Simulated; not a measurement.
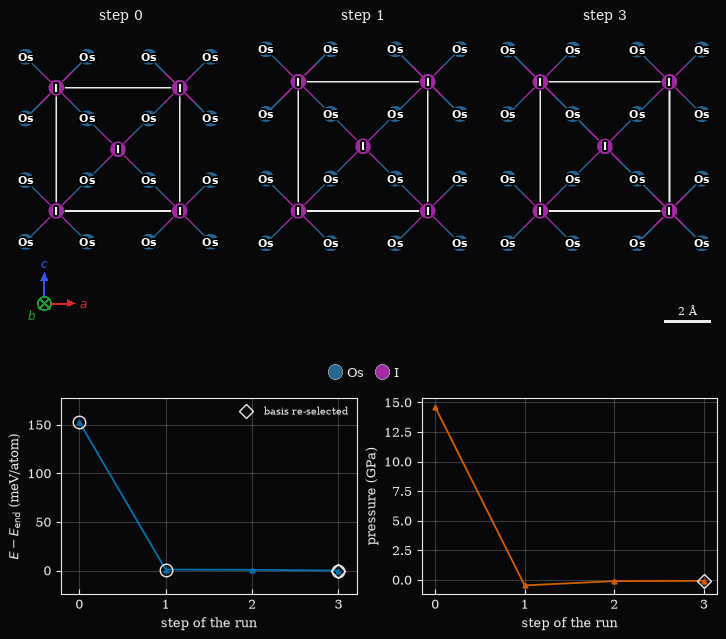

Frames of a relaxation of crystalline Os2I (built on the cuprite_224 type) (coarse preliminary run), marked on the history of the run. The picture is a ball-and-stick view of the cell of the calculation, seen along the b axis.

Case: cuprite type (Pn-3m, No. 224).

The calculation used DFT PBE, scalar-relativistic, plane waves, PAW.

Input
```yaml
crystal:
  lattice:
    - [5.3852141421, 0.0, 0.0]
    - [0.0, 5.3852141421, 0.0]
    - [0.0, 0.0, 5.3852141421]
  atoms:
    - { symbol: Os, position: [0.25, 0.25, 0.25] }
    - { symbol: Os, position: [0.25, 0.75, 0.75] }
    - { symbol: Os, position: [0.75, 0.75, 0.25] }
    - { symbol: Os, position: [0.75, 0.25, 0.75] }
    - { symbol: I, position: [0.0, 0.0, 0.0] }
    - { symbol: I, position: [0.5, 0.5, 0.5] }
basis:
  ecutwfc: 420
kpoints:
  mp_grid: { grid: [4, 4, 4] }
hamiltonian:
  xc: pbe
scf:
  occupations: { method: gaussian, width: 0.1 }
  lower_state_search: "off"
output:
  forces: true
  stress: true
  eigenvalues: true
relax:
  adjacent_minimum: "off"
  f_tol: 0.04
  max_steps: 70
  cell: { stress_tol: 0.4 }
```

Command:
```bash
dft run input.yaml --threads 1 --pin off --max-ram 2560MiB --backend cpu --events-out ev --progress --plain --runs-dir out
```

Question: Describe the path.

Answer: Over 2 accepted moves (3 points after the start) the energy falls by 153 meV per atom. All forces vanish by symmetry, so only the cell relaxes. Pressure: 14.63 GPa at the start and −0.08 GPa at the end. The SCF was repeated once at an unchanged geometry on a basis and grid sized afresh for the cell, which shifted the energy by 0.7 meV per atom at most. No atom moves by more than 0.005 Å relative to the cell. Cell: a = b = c 5.385 → 5.639 Å (+4.7 %). Volume +14.8 %. Some distances before and after: Os1–I5 2.332 → 2.442 Å. The space group stays Pn-3m (No. 224). Cost: 25 s on 1 thread of Arm Neoverse V2, on a shared host, peak memory 0.44 GiB. Energy changes below include the shifts from bases selected anew. From step 0 to 1: volume +15.3 %, energy −152 meV per atom. From step 1 to 3: volume −0.5 %, energy −1.0 meV per atom.
